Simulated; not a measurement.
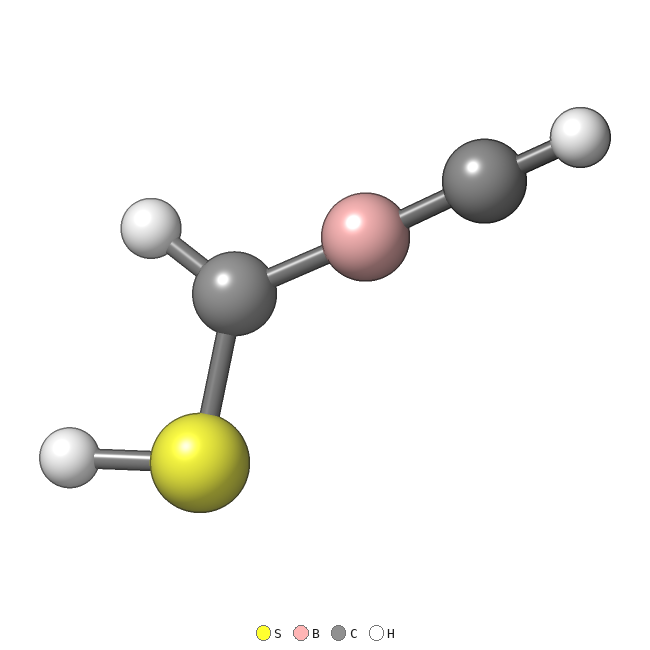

A ball-and-stick model of a molecule.

What does the picture show?

The molecule is C2H3BS. The point group is Cs. All atoms lie on one plane. Coordination: 1 S bent; 1 B linear; 1 C trigonal planar; 1 C linear.

More results for the same structure follow; atom numbers are the same in all pictures, views and colours differ. The computed structure is the end point of a PBE0-D4/def2-TZVP optimisation. No frequency run is at hand to confirm it as a minimum.

## Electronic properties

No frequency run is at hand to confirm it as a minimum. Level of theory: RKS PBE0-D4/def2-TZVPP.

Give the HOMO energy (Kohn–Sham orbital) at this level.

Answer. −6.26 eV.

Give the dispersion correction at this level.

Answer. −11.4 kJ/mol.

What is the LUMO energy (Kohn–Sham orbital)?

Answer. −3.27 eV.

## Charges

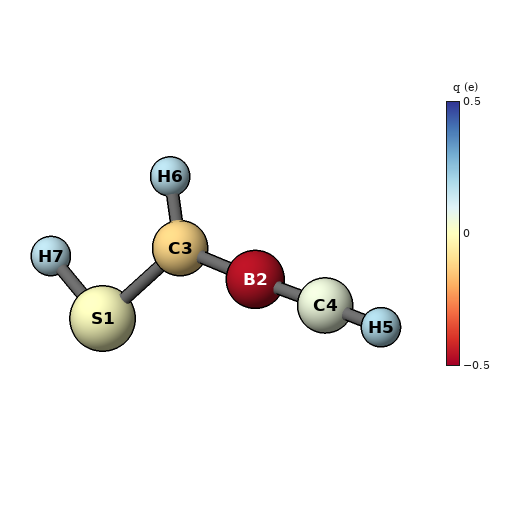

Atoms are coloured by their Mulliken charges. No frequency run is at hand to confirm it as a minimum. Properties computed with RKS PBE0-D4/def2-TZVP.

Which atom carries the highest charge (most positive or least negative)?

Answer. H5 (0.18 e).

And the lowest?

Answer. B2 (−0.46 e).

Give the Mulliken charges atom by atom.

| atom | value (e) |
| --- | --- |
| S1 | 0.00 |
| B2 | −0.46 |
| C3 | −0.11 |
| C4 | 0.05 |
| H5 | 0.18 |
| H6 | 0.17 |
| H7 | 0.16 |

## Dipole moment

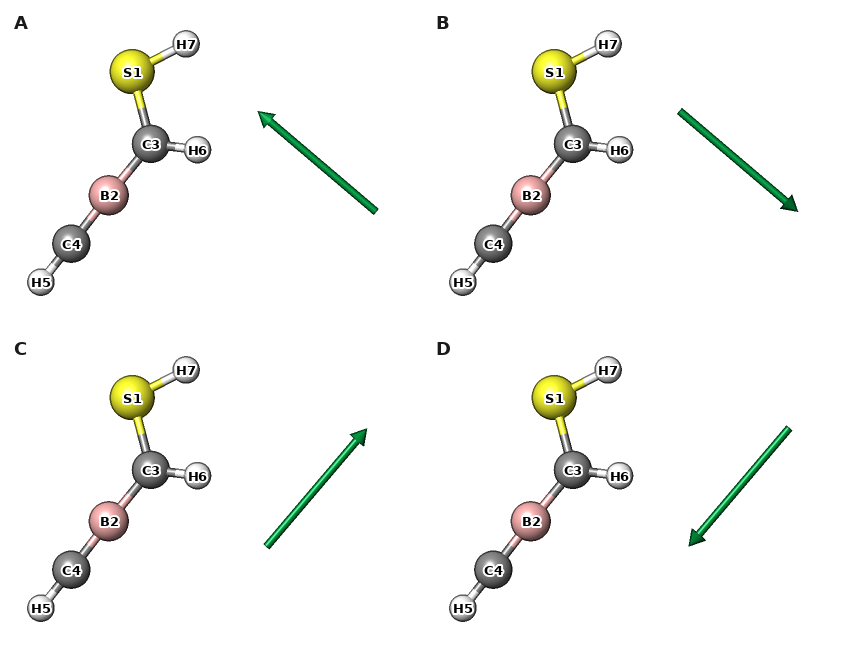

The same molecule four times, each with an arrow. No frequency run is at hand to confirm it as a minimum. Method: RKS PBE0-D4/def2-TZVP.

Which arrow points along the dipole moment, from the negative to the positive end?

Answer. C. The dipole moment is 3.23 D; it points from the side of H5 to the side of H7 (the outermost atoms at the two ends).

Mulliken values depend strongly on the basis set and can even reverse the polarity of a bond.

Wall time of the runs with 7 atoms in the input: PBE0-D4/def2-TZVPP, 2.9 s; PBE0-D4/def2-TZVP, 21 s. They ran on 2 threads of Arm Neoverse V2. Launch command: `dft run in.yaml --threads 2 --pin off --events-out ev --progress --plain --max-ram 4352MiB`. This isn't a like-for-like benchmark. The hosts were shared, and the program was a development build.
